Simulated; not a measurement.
# How fast states decay through SrMg2BeGeN4

Wanted: the relaxed cell of SrMg2BeGeN4, its band edges and its decay constants. It is built by putting Be for part of the Mg in the SrMg3GeN4 structure of space group Cm, with the volume rescaled by atomic radii. The parent structure comes from the Materials Project.

Main program and level: unnamed code; r2SCAN DFT, plane waves, PAW files, in the first sound run; inputs show where later runs differ.

The structure was built from a prototype and need not be the compound's stable phase.

## 1. The starting structure

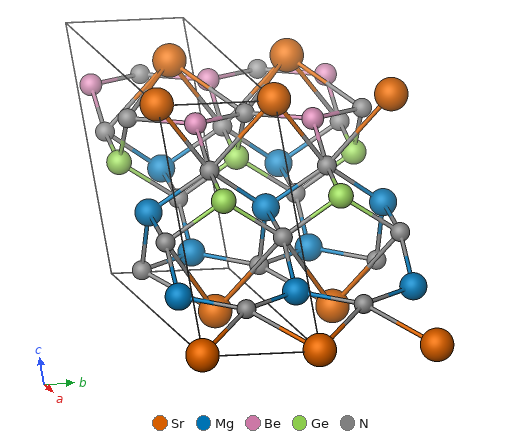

The starting structure, seen slightly off an axis (strontium orange, magnesium blue, beryllium pink, germanium green, nitrogen grey). 1×2×1 cells are drawn. This picture shows the conventional cell, with its axes. Some periodic images of atoms are drawn too.

Structure file:

```xyz
9
Lattice="5.8235 -1.6458 0.0000 5.8235 1.6458 0.0000 -5.8031 0.0000 5.8533" Properties=species:S:1:pos:R:3 pbc="T T T"
Sr   11.5391    0.0000    0.0159
Mg    4.6941    0.0000    2.6416
Mg    8.5243    0.0000    1.0517
Be   -2.6123    0.0000    4.7568
Ge    0.9656    0.0000    3.3048
N    -0.8134    0.0000    3.8042
N     6.8571    0.0000    2.2349
N     2.0218    0.0000    4.7457
N     3.8459    0.0000    0.8574
```

## 2. Cell and atoms at rest

The substituted atoms don't fit the parent's cell, so cell and atoms relax together. A small smearing keeps the run stable in case the gap closes on the way.

input.yaml

```yaml
crystal:
  lattice:
    - [5.8234734672, -1.6457900234, 0.0]
    - [5.8234734672, 1.6457900234, 0.0]
    - [-5.8031377781, 0.0, 5.8532810258]
  atoms:
    - { symbol: Sr, position: [0.99209, 0.99209, 0.002708] }
    - { symbol: Mg, position: [0.627898, 0.627898, 0.451309] }
    - { symbol: Mg, position: [0.821416, 0.821416, 0.179684] }
    - { symbol: Be, position: [0.1806305, 0.1806305, 0.812675] }
    - { symbol: Ge, position: [0.364229, 0.364229, 0.564613] }
    - { symbol: "N", position: [0.253985, 0.253985, 0.64992] }
    - { symbol: "N", position: [0.7789875, 0.7789875, 0.381822] }
    - { symbol: "N", position: [0.577568, 0.577568, 0.810783] }
    - { symbol: "N", position: [0.4031965, 0.4031965, 0.146487] }
kpoints:
  mp_grid: { grid: [8, 8, 4] }
scf:
  occupations: { method: gaussian, width: 0.03 }
hamiltonian:
  xc: r2scan
output:
  forces: true
  stress: true
relax:
  f_tol: 0.02
  max_steps: 60
  cell: {}
```

Started as:

```console
$ dft run input.yaml --threads 2 --pin off --max-ram 4096MiB --backend cpu --events-out ev --progress --plain --runs-dir out
```

Numbers of over 12 decimals in the logs are rounded to 6 here.

What it wrote:

```text
basis.fft_grid_basis auto: the FFT boxes are laid along the combinations [[1, -1, 0], [0, 1, 0], [1, 0, 1]] of the cell's own vectors, 3.292, 6.052 and 6.080 Å long. The dense box has 25×45×45 points. Along the cell's own vectors, as sized, it would have 45×45×64, 2.56 times as many. Of the 2 symmetry operations that the crystal satisfies within crystal.symmetry.tolerance (time reversal apart; of a slab, those that k [...]
Engine: dft, aarch64-unknown-linux-gnu
Pseudopotentials: kind: paw
Pseudopotential: Sr, paw, valence charge 10, recommended cutoff 500 eV (meta_gga), Sr.paw
Pseudopotential: Mg, paw, valence charge 10, recommended cutoff 500 eV (meta_gga), Mg.paw
Pseudopotential: Be, paw, valence charge 2, recommended cutoff 500 eV (meta_gga), Be.paw
Pseudopotential: Ge, paw, valence charge 14, recommended cutoff 500 eV (meta_gga), Ge.paw
Pseudopotential: N, paw, valence charge 5, recommended cutoff 500 eV (meta_gga), N.paw
Functional definition: r2SCAN
  parameter k0 = 0.174
  parameter k1 = 0.065
  parameter a1 = 4.9479
  exchange = r2scan_x(k0 = k0, k1 = k1, a1 = a1)
  correlation = r2scan_c
Crystal: 9 atoms, lattice volume = 112.198 Å³
Basis set: ecut = 500 eV, 2815 PW (Γ), FFT grids on a1−a2, a2, a1+a3, exchange–correlation on 100×180×180 points (64 copies of the dense FFT grid, shifted against one another)
Bands: 42, of which v1, the nominal top of the filled ones, is band 33 counted from 1 (32 counted from 0)
Symmetry: 2 space group operations
Space group: Cm (ITA 8), of the structure as read, at distance tolerance 4.8e-5 Å
k-points: 78 of 256 (time reversal used)
Non-local potential: Sr, projectors of the file, l = 0: 3, l = 1: 2, l = 2: 2
Non-local potential: Mg, projectors of the file, l = 0: 3, l = 1: 2, l = 2: 1
Non-local potential: Be, projectors of the file, l = 0: 2, l = 1: 2, l = 2: 1
Non-local potential: Ge, projectors of the file, l = 0: 2, l = 1: 2, l = 2: 3, l = 3: 1
Non-local potential: N, projectors of the file, l = 0: 2, l = 1: 2, l = 2: 1
PAW form: soft (Blöchl's): semilocal exchange-correlation on the pseudo side does not see the compensation charge
PAW frozen core: Sr, regenerated for the run's functional (the file was generated under x = pbe(κ = 0.804, μ = 0.219515), c = pbe(β = 0.066725))
PAW frozen core: Mg, regenerated for the run's functional (the file was generated under x = pbe(κ = 0.804, μ = 0.219515), c = pbe(β = 0.066725))
PAW frozen core: Be, regenerated for the run's functional (the file was generated under x = pbe(κ = 0.804, μ = 0.219515), c = pbe(β = 0.066725))
PAW frozen core: Ge, regenerated for the run's functional (the file was generated under x = pbe(κ = 0.804, μ = 0.219515), c = pbe(β = 0.066725))
PAW frozen core: N, regenerated for the run's functional (the file was generated under x = pbe(κ = 0.804, μ = 0.219515), c = pbe(β = 0.066725))
PAW one-centre angular grid: Sr, 302 points (default); XC on 160 Gauss nodes
PAW one-centre angular grid: Mg, 302 points (default); XC on 224 Gauss nodes
PAW one-centre angular grid: Be, 302 points (default); XC on 255 of its mesh's 2635 points in the sphere
PAW one-centre angular grid: Ge, 590 points (default); XC on 160 Gauss nodes
PAW one-centre angular grid: N, 302 points (default); XC on 160 Gauss nodes
Initial density: superposition of atomic densities (neutral atoms: chi_scale 0, normalization atom), corrected by the library's trained network
Initial wavefunctions: pseudopotential atomic-orbital guess
Functional: x = r2scan, c = r2scan; τ floored in thin density (d = 2e-4 eV/Å³)
SCF iter   1: F=—  HF=-13349.594225 eV  |F-HF|=—  |Δ(HF+E_count)|=         —  Δρ=9.64e-3  dr2=1.06e-1  dr2_τ=4.01e-1  ethr=1.77e-3  ⟨swp⟩=8.8  Hψ=16658  notcnv=0  defer=28
preconditioner: auto → Resta (q_TF=auto, 2.497 Å⁻¹)  ε∞=3.6  [insulator: Δε(μ)=2.074 eV  Ē_g=13.529 eV  σ=0.030 eV  W_gap=1.00  n_scr=28 (ndim 8)  ℏωp=21.6 eV  f_vac=0.000  D(μ)=0.00/eV (n_scr^D=0)  ε∞_Penn≈3.6]
SCF iter   2: F=—  HF=-13349.871802 eV  |F-HF|=—  |Δ(HF+E_count)|=   2.78e-1  Δρ=5.26e-3  dr2=2.22e-2  dr2_τ=1.57e-3  ethr=1.60e-4  ⟨swp⟩=3.0  Hψ=7167  notcnv=0  defer=271
SCF iter   3: F=—  HF=-13349.871176 eV  |F-HF|=—  |Δ(HF+E_count)|=   6.26e-4  Δρ=1.90e-3  dr2=2.78e-3  dr2_τ=3.10e-4  ethr=3.36e-5  ⟨swp⟩=2.5  Hψ=4410  notcnv=0  defer=193
automatic band count: iteration 3 solves 41 bands in place of 42: the levels show a gap, and the empty bands left out lie too high to hold charge; the band table lists the bands solved (type scf.n_extra_bands for more)
SCF iter   4: F=—  HF=-13349.871079 eV  |F-HF|=—  |Δ(HF+E_count)|=   9.67e-5  Δρ=5.58e-4  dr2=3.59e-4  dr2_τ=7.72e-5  ethr=4.22e-6  ⟨swp⟩=2.0  Hψ=4894  notcnv=0  defer=193
SCF iter   5: F=—  HF=-13349.871041 eV  |F-HF|=—  |Δ(HF+E_count)|=   3.80e-5  Δρ=1.58e-4  dr2=1.81e-5  dr2_τ=2.10e-6  ethr=5.44e-7  ⟨swp⟩=2.0  Hψ=4877  notcnv=0  defer=193
SCF iter   6: F=—  HF=-13349.871052 eV  |F-HF|=—  |Δ(HF+E_count)|=   1.07e-5  Δρ=3.94e-5  dr2=1.46e-6  dr2_τ=1.91e-7  ethr=2.74e-8  ⟨swp⟩=2.0  Hψ=4965  notcnv=0  defer=193
SCF iter   7: F=—  HF=-13349.871052 eV  |F-HF|=—  |Δ(HF+E_count)|=   1.20e-7  Δρ=1.52e-5  dr2=2.02e-7  dr2_τ=2.46e-8  ethr=2.22e-9  ⟨swp⟩=2.0  Hψ=4877  notcnv=0  defer=193
SCF iter   8: F=-13349.871052 eV  HF=-13349.871052 eV  |F-HF|=1.32e-9  |Δ(HF+E_count)|=   1.74e-8  Δρ=4.39e-6  dr2=2.39e-8  dr2_τ=2.84e-9  ethr=1.52e-10  ⟨swp⟩=5.0  Hψ=11187  notcnv=0
SCF 1 converged in 8 iterations: F = -13349.871052 eV  dr2 = 2.39e-8
  greatest PAW one-centre occupation: 1.000 electrons in one spin orbital (limit 2), on the Mg atom at site 1 (counted from 0), in its partial waves of l = 0
relax step   1: F+E_penalty+E_count = -13349.87105216 eV  Δ(F+E_penalty+E_count) = +0.000e0 eV  max|allowed force component| = 2.626e0 eV/Å  Δτ_max = 0.0000 Å  P = -3.424 GPa  Ω = 112.198 Å³  (8 SCF iters, dr2 threshold 1.00e-7 eV, accepted)
Crystal: 9 atoms, lattice volume = 108.058 Å³
Basis set: ecut = 500 eV, 2725 PW (Γ), FFT grids on a1−a2, a2, a1+a3, exchange–correlation on 100×180×180 points (64 copies of the dense FFT grid, shifted against one another)
Initial density: handed on by an earlier stage of this run
Initial wavefunctions: those handed on with the density
iter 1 solved again at ethr=4.98e-4 eV; its pass at ethr=3.10e-3 eV (dr2=3.28e-1 eV) is discarded
SCF iter   1: F=—  HF=-13350.521160 eV  |F-HF|=—  |Δ(HF+E_count)|=         —  Δρ=1.36e-2  dr2=3.32e-1  dr2_τ=1.13e0  ethr=4.98e-4  ⟨swp⟩=1.1  Hψ=15781  notcnv=0
[...]
relax step   5: F+E_penalty+E_count = -13350.86024791 eV  Δ(F+E_penalty+E_count) = -4.597e-2 eV  max|allowed force component| = 7.437e-1 eV/Å  Δτ_max = 0.1640 Å  P = +0.190 GPa  Ω = 105.020 Å³  energy of the carried Pulay correction = +2.437e-3 eV  (7 SCF iters, dr2 threshold 9.00e-7 eV, accepted)
relax step   6: F+E_penalty+E_count = -13350.89918227 eV  Δ(F+E_penalty+E_count) = -3.893e-2 eV  max|allowed force component| = 2.581e-1 eV/Å  Δτ_max = 0.0547 Å  P = -0.717 GPa  Ω = 105.819 Å³  energy of the carried Pulay correction = +2.157e-3 eV  (7 SCF iters, dr2 threshold 9.00e-7 eV, accepted)
relax step   7: F+E_penalty+E_count = -13350.90447272 eV  Δ(F+E_penalty+E_count) = -5.290e-3 eV  max|allowed force component| = 2.212e-1 eV/Å  Δτ_max = 0.0596 Å  P = +0.060 GPa  Ω = 105.335 Å³  energy of the carried Pulay correction = +2.326e-3 eV  (6 SCF iters, dr2 threshold 9.00e-7 eV, accepted)
relax step   8: F+E_penalty+E_count = -13350.91176280 eV  Δ(F+E_penalty+E_count) = -7.290e-3 eV  max|allowed force component| = 7.331e-2 eV/Å  Δτ_max = 0.0264 Å  P = +0.177 GPa  Ω = 105.236 Å³  energy of the carried Pulay correction = +2.361e-3 eV  (6 SCF iters, dr2 threshold 9.00e-7 eV, accepted)
relax step   9: F+E_penalty+E_count = -13350.91244062 eV  Δ(F+E_penalty+E_count) = -6.778e-4 eV  max|allowed force component| = 2.131e-2 eV/Å  Δτ_max = 0.0098 Å  P = -0.020 GPa  Ω = 105.385 Å³  energy of the carried Pulay correction = +2.309e-3 eV  (6 SCF iters, dr2 threshold 3.36e-7 eV, accepted)
relax step  10: F+E_penalty+E_count = -13350.91255261 eV  Δ(F+E_penalty+E_count) = -1.120e-4 eV  max|allowed force component| = 1.807e-2 eV/Å  Δτ_max = 0.0045 Å  P = +0.040 GPa  Ω = 105.382 Å³  energy of the carried Pulay correction = +2.310e-3 eV  (6 SCF iters, dr2 threshold 2.84e-8 eV, accepted)
relax step  11: F+E_penalty+E_count = -13350.91257209 eV  Δ(F+E_penalty+E_count) = -1.949e-5 eV  max|allowed force component| = 6.016e-3 eV/Å  Δτ_max = 0.0017 Å  P = -0.004 GPa  Ω = 105.415 Å³  energy of the carried Pulay correction = +2.298e-3 eV  (5 SCF iters, dr2 threshold 2.53e-8 eV, accepted)
Basis set: ecut = 500 eV, 2669 PW (Γ), FFT grids on a1−a2, a2, a1+a3, exchange–correlation on 96×180×180 points (64 copies of the dense FFT grid, shifted against one another)
Initial wavefunctions: pseudopotential atomic-orbital guess (no wavefunctions were taken with the density)
iter 1 solved again at ethr=3.37e-6 eV; its pass at ethr=3.10e-3 eV (dr2=2.22e-3 eV) is discarded
SCF iter   1: F=—  HF=-13350.910424 eV  |F-HF|=—  |Δ(HF+E_count)|=         —  Δρ=1.09e-4  dr2=1.24e-6  dr2_τ=6.74e-6  ethr=3.37e-6  ⟨swp⟩=3.0  Hψ=24369  notcnv=0
eigensolver tolerance schedule: the retry pair's looser diagonalisation over-reported the residual by 1795.39 of it (diagonalisation noise at an unbounded share of the residual, at the tolerance the schedule requests for it); recorded, not acted on — ethr = c·dr2/N_el stays at c = 1.0e-1
preconditioner: auto → Resta (q_TF=auto, 2.523 Å⁻¹)  ε∞=3.1  [insulator: Δε(μ)=2.546 eV  Ē_g=17.307 eV  σ=0.030 eV  W_gap=1.00  n_scr=28 (ndim 8)  ℏωp=25.1 eV  f_vac=0.000  D(μ)=0.00/eV (n_scr^D=0)  ε∞_Penn≈3.1]
SCF iter   2: F=—  HF=-13350.910428 eV  |F-HF|=—  |Δ(HF+E_count)|=   4.58e-6  Δρ=5.77e-5  dr2=4.16e-7  dr2_τ=4.37e-7  ethr=1.88e-9  ⟨swp⟩=3.3  Hψ=7667  notcnv=0
SCF iter   3: F=—  HF=-13350.910430 eV  |F-HF|=—  |Δ(HF+E_count)|=   1.33e-6  Δρ=1.17e-5  dr2=1.85e-8  dr2_τ=1.65e-8  ethr=6.30e-10  ⟨swp⟩=2.0  Hψ=4834  notcnv=0
SCF iter   4: F=—  HF=-13350.910430 eV  |F-HF|=—  |Δ(HF+E_count)|=   5.86e-8  Δρ=1.51e-6  dr2=1.24e-9  dr2_τ=2.31e-10  ethr=2.81e-11  ⟨swp⟩=2.1  Hψ=5230  notcnv=0
SCF iter   5: F=—  HF=-13350.910430 eV  |F-HF|=—  |Δ(HF+E_count)|=  2.98e-10  Δρ=5.37e-7  dr2=1.73e-10  dr2_τ=2.25e-11  ethr=1.88e-12  ⟨swp⟩=2.0  Hψ=5216  notcnv=0
SCF iter   6: F=-13350.910430 eV  HF=-13350.910430 eV  |F-HF|=2.18e-11  |Δ(HF+E_count)|=  6.18e-11  Δρ=1.37e-7  dr2=2.17e-11  dr2_τ=4.37e-12  ethr=1.00e-12  ⟨swp⟩=5.0  Hψ=11432  notcnv=0
SCF 12 converged in 6 iterations: F = -13350.910430 eV  dr2 = 2.17e-11
relax step  12: F+E_penalty+E_count = -13350.91042971 eV  Δ(F+E_penalty+E_count) = +2.142e-3 eV  max|allowed force component| = 6.185e-3 eV/Å  Δτ_max = 0.0000 Å  P = -0.005 GPa  Ω = 105.415 Å³  stress off target by 2.45e-2 GPa  SCF on the basis re-selected at this cell (its energy is not comparable with the rows above)  (6 SCF iters)
basis re-selected at this cell: Δ(F+E_penalty+E_count) = +2.142e-3 eV, ΔP = -0.000 GPa vs the last step (what re-selecting the basis moved, of the pressure what is left beyond the Pulay correction that the steps carried, after the strain that the cell walked since its last selection, with what the two solves' SCF thresholds leave and, on support functions, any second-order correction that the steps lacked; it is no measure of the basis error at this ecutwfc). The dense FFT grid was sized anew with the basis: this SCF ran on 24×45×45 points, the steps before it on 25×45×45, so part of this shift can come from that change (see relax.cell in the input reference). [rest of the remark cut]
SCF converged after 6 iterations
Free energy (F): -13350.910430 eV
Harris-Foulkes:  -13350.910430 eV  (|F-HF|=2.18e-11)
Internal energy: -13350.910430 eV  (E = F + TS)
E sigma→0 (E₀):  -13350.910430 eV
Fermi energy:    10.335519 eV
--- Per-component energies (eV) ---
  E_band       = -795.366852
  E_kinetic    = 1061.957502
  E_local      = -6727.678434  (includes V_loc(G=0)·N_el)
  E_nonlocal   = 1000.090461
  E_hartree    = 2529.928600
  E_xc         = -550.817292
  E_vxc        = -694.231550  (∫ρ·V_xc dr)
  E_paw        = -5919.689373  (= ΣΔE_a)
  E_vpaw       = -534.748453  (= ΣTr[D̂ρ^β])
  E_aug_tail   = 0.000078  (compensation charges beyond the density's cutoff)
  E_vtau       = 39.386419  (kinetic-family band-sum trace: ∫τ·v_τ [+ j·A + Jᵃ·Aᵃ] dr)
  E_ewald      = -4743.287468
  E_core_change = -1.414504  (= ΣΔE_core)
  E_smearing   = -0.000000  (= −TS)
  E_closure    = -0.000000  (closes the sum)
  Σ components = -13350.910430   (vs F -13350.910430, Δ=0.00e0)
--- Forces (eV/Å), atoms counted from 1 ---
  atom   1  Sr     0.00524015    -0.00000000     0.00156161
  atom   2  Mg    -0.00231478     0.00000000     0.00264138
  atom   3  Mg    -0.00100256    -0.00000000    -0.00066779
  atom   4  Be    -0.00575035    -0.00000000    -0.00162615
  atom   5  Ge     0.00103179    -0.00000000    -0.00100992
  atom   6  N      0.00082267    -0.00000000    -0.00254924
  atom   7  N     -0.00618326     0.00000000    -0.00155944
  atom   8  N      0.00224411     0.00000000    -0.00238957
  atom   9  N      0.00593004    -0.00000000     0.00563822
  max |Σ_I F_I| component: 3.91e-5 eV/Å
--- Stress (GPa, compression-positive) ---
       -0.024506       0.000000      -0.001042
        0.000000       0.008163      -0.000000
       -0.001067      -0.000000       0.001953
  P = ⅓ Tr σ = -0.0048 GPa (-0.048 kbar)
--- Relaxed structure (11 steps of the walk, 11 accepted, 1 SCFs on fresh bases) ---
  F+E_penalty+E_count = -13350.91042971 eV   max|allowed force component| = 6.185e-3 eV/Å   (the final SCF, on the basis selected at the relaxed cell)
  cell:  # Å, volume = 105.4150 Å³
    - [5.692268, -1.641625, -0.015393]
    - [5.692268, 1.641625, -0.015393]
    - [-5.687862, 0, 5.655820]
  atoms:
    - { symbol: Sr, position: [0.997125, 0.997125, 0.028249] }
    - { symbol: Mg, position: [0.616180, 0.616180, 0.490608] }
    - { symbol: Mg, position: [0.795519, 0.795519, 0.145925] }
    - { symbol: Be, position: [0.208168, 0.208168, 0.834721] }
    - { symbol: Ge, position: [0.364179, 0.364179, 0.557172] }
    - { symbol: N, position: [0.270072, 0.270072, 0.676726] }
    - { symbol: N, position: [0.764889, 0.764889, 0.367464] }
    - { symbol: N, position: [0.594726, 0.594726, 0.762010] }
    - { symbol: N, position: [0.389144, 0.389144, 0.137127] }
```

It took 7.1 min on 2 threads of Arm Neoverse V1, shared host; peak memory 0.78 GiB.

Step by step:

```
step  energy less that of the first step (eV)  largest force component (eV/Å)  pressure (GPa)  volume (Å³)
   1                                   0.0000                          2.6262           -3.42       112.20
   2                                  -0.7089                          1.0983           -1.10       108.06
   3                                  -0.8551                          0.7290            1.91       104.34
   4                                  -0.9432                          0.3019            0.87       105.44
   5                                  -0.9892                          0.7437            0.19       105.02
   6                                  -1.0281                          0.2581           -0.72       105.82
   7                                  -1.0334                          0.2212            0.06       105.33
   8                                  -1.0407                          0.0733            0.18       105.24
   9                                  -1.0414                          0.0213           -0.02       105.38
  10                                  -1.0415                          0.0181            0.04       105.38
  11                                  -1.0415                          0.0060            0.00       105.41
 12*                                  -1.0394                          0.0062            0.00       105.41
```

Relaxation steps marked * repeat the geometry before them on a plane-wave basis chosen anew for their cell, so energy and pressure can jump there.

Forces are held to the 2 operations that the run works with; a distortion that breaks them can't arise in this run.

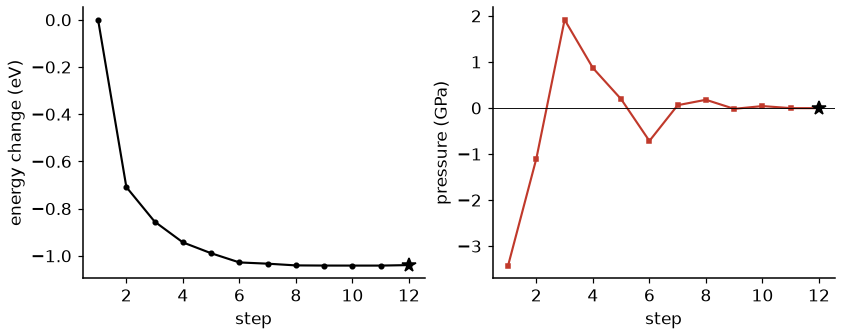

Energy and pressure along the relaxation. Stars mark steps on a basis chosen anew.

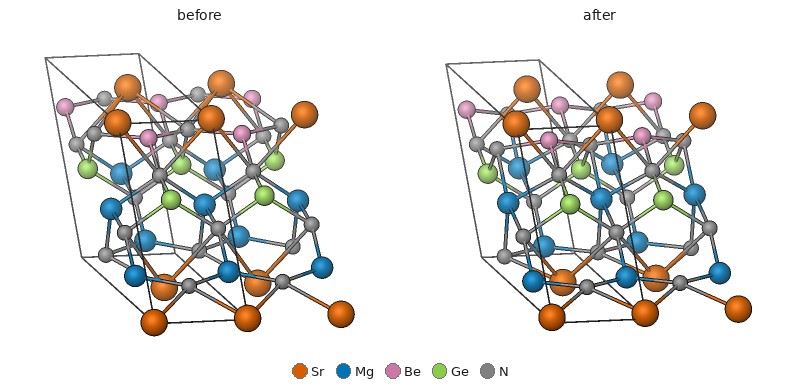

The structure before and after the relaxation, drawn at the same scale.

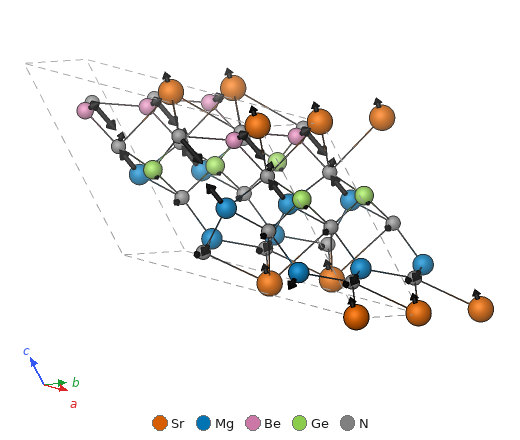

Displacements in the relaxation, exaggerated, measured against the changing cell; the longest in the cell stands for 0.55 Å. 1×2×1 conventional cells are drawn. Some periodic images of atoms are drawn too.

```
     cell as run  before   after  change
           a (Å)   6.052   5.924  -2.1 %
           b (Å)   6.052   5.924  -2.1 %
           c (Å)   8.242   8.021  -2.7 %
           α (°)  132.65  133.09  +0.3 %
           β (°)  132.65  133.09  +0.3 %
           γ (°)   31.56   32.17  +1.9 %
volume (Å³/atom)   12.47   11.71  -6.0 %
```

The atoms that moved most (Å, as changes of fractional coordinates times the final cell):

```
atom      dx     dy      dz  length
  N8   0.473  0.000  -0.276   0.548
 Mg2  -0.357  0.000   0.223   0.421
 Be4   0.188  0.000   0.124   0.225
 Mg3  -0.103  0.000  -0.190   0.216
 Sr1  -0.088  0.000   0.144   0.169
  N6   0.031  0.000   0.151   0.154
  N9  -0.107  0.000  -0.053   0.119
  N7  -0.079  0.000  -0.081   0.113
```

The relaxed structure:

```xyz
9
Lattice="5.6923 -1.6416 -0.0154 5.6923 1.6416 -0.0154 -5.6879 0.0000 5.6558" Properties=species:S:1:pos:R:3 pbc="T T T"
Sr   11.1911    0.0000    0.1291
Mg    4.2244    0.0000    2.7558
Mg    8.2266    0.0000    0.8008
Be   -2.3779    0.0000    4.7146
Ge    0.9769    0.0000    3.1401
N    -0.7745    0.0000    3.8191
N     6.6178    0.0000    2.0548
N     2.4365    0.0000    4.2915
N     3.6503    0.0000    0.7636
```

This step gave:

```yaml
free_energy: -13350.9104 eV
fermi_energy: 10.34 eV
pressure: -0.004797 GPa
```

The largest force component on a free atom ends at 0.0062 eV/Å.

(Continued in part 2 of 3.)

[Logs are printed without paths, hosts, clocks, repeated set-up lines and the standing remarks that a program may print on its own settings, such as how far it seeks lower states.]

[Hosts, paths, dates, database ids (printed as entryN), source tags and the programs' standing remarks are cut or masked in the printed files.]
